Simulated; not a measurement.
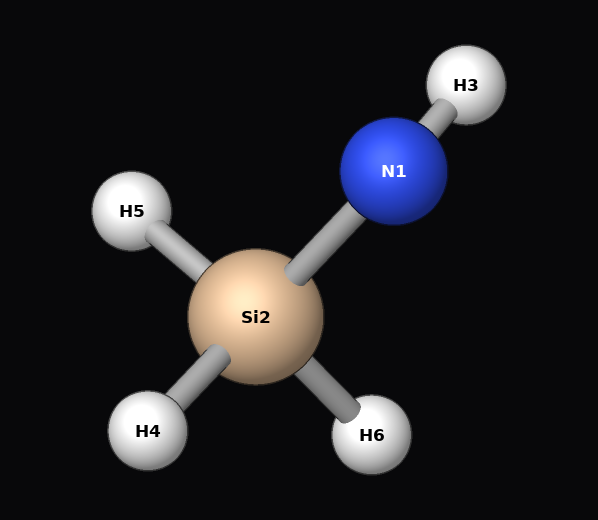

The questions are on Mulliken charges. State: neutral, doublet. The computed structure is the end point of a PBE0-D4/def2-TZVP optimisation. Properties computed with UKS PBE0-D4/def2-TZVP.

Which atom carries the highest charge (most positive or least negative)?

Answer. Si2 (0.24 e).

And the lowest?

Answer. N1 (−0.40 e).

List the Mulliken charges.

| atom | value (e) |
| --- | --- |
| N1 | −0.40 |
| Si2 | 0.24 |
| H3 | 0.23 |
| H4 | −0.02 |
| H5 | −0.02 |
| H6 | −0.02 |

Mulliken values depend strongly on the basis set and can even reverse the polarity of a bond.

Time and hardware: the PBE0-D4/def2-TZVP relaxation behind this (6 atoms in its input) needed 6.5 s (wall time) on 8 threads of Arm Neoverse V2. The host was shared with other jobs. The program was a development build.
